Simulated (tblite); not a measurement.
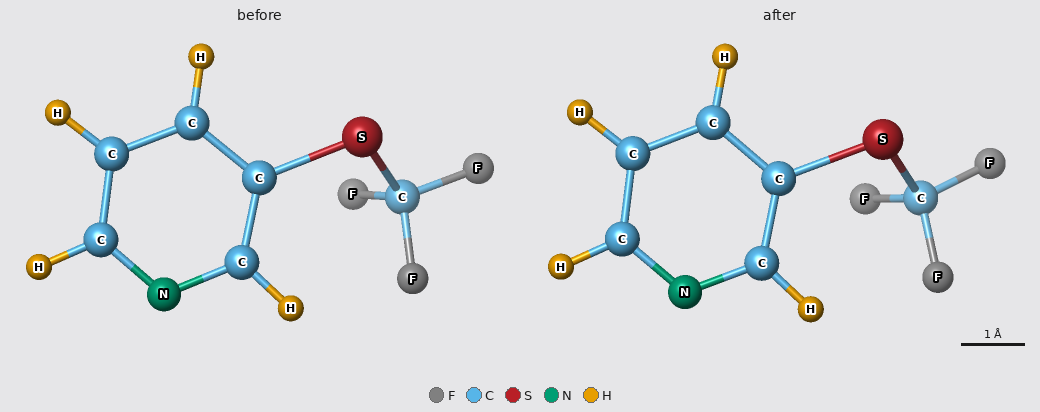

The structure of C6H4F3NS before (left) and after (right) a relaxation, at one scale.

A ball-and-stick model, seen at a tilt.

Level of theory: GFN2-xTB geometry optimisation, gas phase in tblite. 

Describe what moved and what it gained.

After 47 geometry steps the energy has fallen by 11.5 kJ/mol. The largest move after the best rigid fit is that of an F atom, 0.18 Å. By element the largest moves are F 0.18 Å, S 0.09 Å, H 0.07 Å, N 0.04 Å, C 0.04 Å. Some distances before and after: C–N 1.354 → 1.317 Å, C–F 1.359 → 1.327 Å, C–S 1.803 → 1.828 Å, C–H 1.091 → 1.078 Å. Bond angles that change, for instance: C–C–H 119.1° → 121.6°, C–N–C 116.7° → 119.1°, C–C–N 124.2° → 122.0°.

Timing: the GFN2-xTB geometry optimisation behind this (15 atoms in its input) took 0.99 s on 2 threads of Intel Xeon Platinum 8259CL, with a peak memory of 0.18 GiB. The host was shared, so the time is rough.
